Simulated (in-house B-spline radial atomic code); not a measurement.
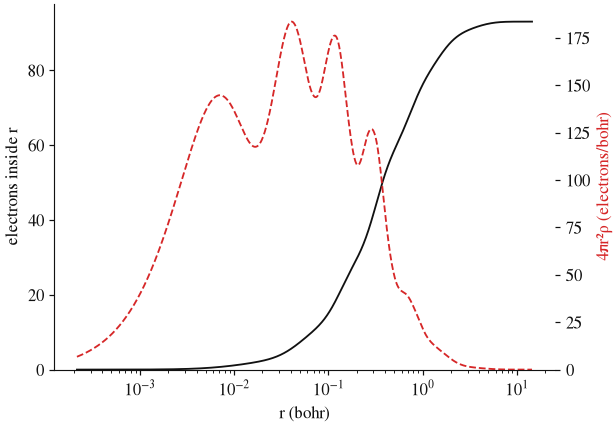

System: the neutral neptunium atom, configuration [Rn] 5f4 6d1 7s2 (high spin). Theory: scalar-relativistic (spin-free one-electron X2C) CAM-B3LYP, spin-polarised, spherical density, exact exchange averaged over the configuration, Fermi nucleus, basis-set limit (computed with an in-house B-spline radial code). Radial functions and radii carry no picture-change correction.

```
Z = 93
electrons = 93.0
configuration = [Rn] 5f4 6d1 7s2
hamiltonian = x2c
method = camb3lyp
spin_polarised = True
nucleus = fermi
rms_radius = 5.743554869145866
mass_number = 237
atomic_mass = 237.04817164
speed_of_light = 137.035999084
exact_exchange = averaged over the configuration
```

The run was one of a batch (task.json lists them), launched with:
```bash
python run_scf.py task.json out
```

The plot shows the number of electrons inside radius r (solid) and the radial density 4πr²ρ (dashed).

Q: Describe it and give its main numbers.

Answer: The count levels off at 93 electrons. Half of them lie within 0.341 bohr, 90 % within 1.52 bohr and 99 % within 4.34 bohr. The radial density has minima at 0.017, 0.073 and 0.21 bohr, where the count stands at 2.0, 10.9 and 30.2; these part the shells that the density resolves.

Cost: the calculation behind this took 12 s of wall time on one thread (processor not recorded).
